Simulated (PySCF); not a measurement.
**Run report: OsS3F2, single-point calculation**

- system: OsS3F2 (Os(S)3(F)2)
- method: RKS B3LYP, Os def2-SVP with ECP60, S def2-SVP, F def2-SVP; non-relativistic Hamiltonian with a scalar-relativistic core potential; density fitting (PySCF 2.14.0)

It belongs to a series of runs on one base structure; here: guess = smeared.

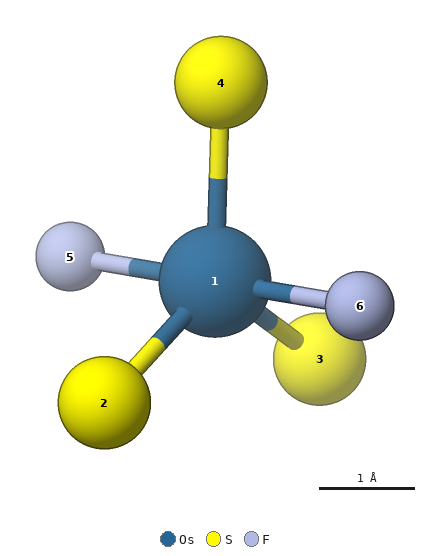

The input geometry (ball-and-stick view, seen at a tilt; atoms are numbered from 1 in the order of the input). Sticks mark near contacts.

Summary:

| quantity | value |
| --- | --- |
| outcome | converged |
| total energy | −1484.530907 hartree |
| HOMO | −8.01 eV |
| LUMO | −5.47 eV |
| largest force (length of the vector) | 0.003 eV/Å |
| dipole moment | 0.01 D |
| hardware | 2 threads of Arm Neoverse V1, 24 GiB of memory available, shared host |
| wall time | 4.7 s (CPU time 9.5 s) |
| peak memory | 2.2 GiB |

Notes:

Settings chosen away from the usual ones: guess = smeared.

Input:
```python
mol = gto.M(atom='''
Os    -0.04669     0.00000    -0.00000
S     -1.11343     0.00000     1.84174
S     -1.11343    -0.00000    -1.84174
S      2.08184    -0.00000    -0.00000
F     -0.04586     1.93298    -0.00000
F     -0.04586    -1.93298     0.00000''',
    basis={'Os': 'def2-SVP', 'S': 'def2-SVP', 'F': 'def2-SVP'},
    ecp={'Os': 'def2-SVP'},
    charge=0, spin=0)
mf = dft.RKS(mol, xc='B3LYP')
mf.grids.atom_grid = (50, 194)  # f atoms: at least (60, 302), unpruned
mf = mf.density_fit()  # Os def2-universal-JKFIT, S def2-universal-JKFIT, F def2-universal-JKFIT
mf.conv_tol = 1e-08; mf.max_cycle = 55
mf.kernel(dm0)
```

The script is an equivalent of the set-up of the self-consistent field. The run itself was carried out by a driver, which started from the orbitals of the step before it where there was one and computed the further properties.

Run as:
```bash
OMP_NUM_THREADS=2 python <driver script>
```

Log:
```
init E= -1484.40467606273
  HOMO = -0.289572868006464  LUMO = -0.20385667704329  gap/eV = 2.33246
cycle= 1 E= -1484.5145666941  delta_E= -0.11  |g|= 0.285  |ddm|= 0.76
  HOMO = -0.296761262704324  LUMO = -0.230172692729417  gap/eV = 1.81197
cycle= 2 E= -1484.16693224068  delta_E= 0.348  |g|= 1.29  |ddm|= 1.14
  HOMO = -0.296260099369446  LUMO = -0.200051492009446  gap/eV = 2.61797
cycle= 3 E= -1484.52485886687  delta_E= -0.358  |g|= 0.163  |ddm|= 1.08
  HOMO = -0.294271707180864  LUMO = -0.200898423501322  gap/eV = 2.54082
cycle= 4 E= -1484.53081214826  delta_E= -0.00595  |g|= 0.0199  |ddm|= 0.142
  HOMO = -0.294548576103132  LUMO = -0.200970522169858  gap/eV = 2.54639
cycle= 5 E= -1484.53090184397  delta_E= -8.97e-05  |g|= 0.00401  |ddm|= 0.0215
  HOMO = -0.294403697803167  LUMO = -0.200860923364141  gap/eV = 2.54543
cycle= 6 E= -1484.53090540072  delta_E= -3.56e-06  |g|= 0.0019  |ddm|= 0.00633
  HOMO = -0.294412234798684  LUMO = -0.200821861452891  gap/eV = 2.54672
cycle= 7 E= -1484.53090662387  delta_E= -1.22e-06  |g|= 0.00043  |ddm|= 0.00271
  HOMO = -0.294437196436141  LUMO = -0.200858693226247  gap/eV = 2.54640
cycle= 8 E= -1484.53090668551  delta_E= -6.16e-08  |g|= 7.97e-05  |ddm|= 0.000556
  HOMO = -0.294428513334405  LUMO = -0.200852250566501  gap/eV = 2.54634
cycle= 9 E= -1484.5309066875  delta_E= -1.99e-09  |g|= 7.55e-06  |ddm|= 0.000132
  HOMO = -0.294429552256149  LUMO = -0.200852052724864  gap/eV = 2.54637
```

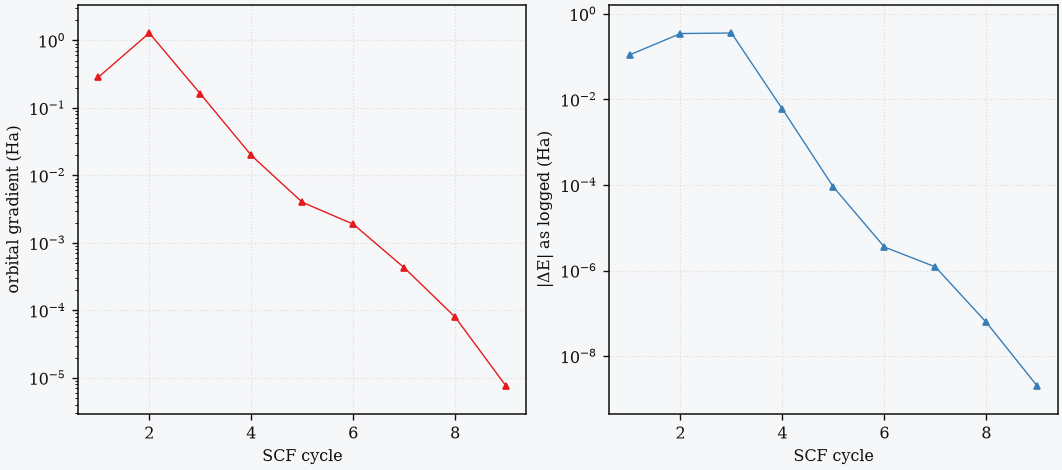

Convergence of the self-consistent field: orbital gradient and size of the energy change against the SCF cycle. The residual comes down, with one marked jump up, by a factor of about 5, at step 2.

```
Extra cycle  E= -1484.53090668733  delta_E= 1.65e-10  |g|= 2.99e-05  |ddm|= 3.78e-05
converged SCF energy = -1484.53090668733
```
